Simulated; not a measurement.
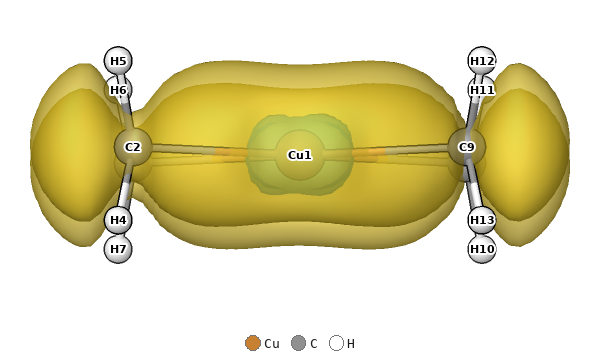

Figure 1: C$_{4}$H$_{8}$Cu (Cu(C2H4)2) (doublet). Isosurfaces of the spin density (α minus β) at +0.015 (yellow) and −0.015 e/Å³ (cyan), seen from one side.

Geometry: B3LYP-D4/def2-SVP.

All numbers below come from UKS PBE0-D4/def2-TZVP.

```xyz
13

Cu   -0.0002   -0.0007    0.0000
C     0.1203    0.6993    1.9181
C    -0.1218   -0.6919    1.9212
H     1.1284    1.0906    2.0916
H    -0.6966    1.4082    2.0903
H    -1.1300   -1.0823    2.0960
H     0.6950   -1.3999    2.0972
C    -0.1201   -0.6994   -1.9186
C     0.1216    0.6919   -1.9207
H     0.6970   -1.4078   -2.0912
H    -1.1281   -1.0907   -2.0927
H    -0.6953    1.3999   -2.0963
H     1.1298    1.0828   -2.0949
```

Q: Where is the unpaired spin?

A: The unpaired spin (1 electron) lies mostly on C2 (about 0.2), C3 (about 0.2), C8 (about 0.2), C9 (about 0.2) and Cu1 (about 0.1), in electrons by Hirshfeld's partition.

Time and hardware: the PBE0-D4/def2-TZVP single point behind this (13 atoms in its input) took 9.5 s (wall time) on 4 threads of Arm Neoverse V1. The host was shared, so the time is rough. The program was a development build.
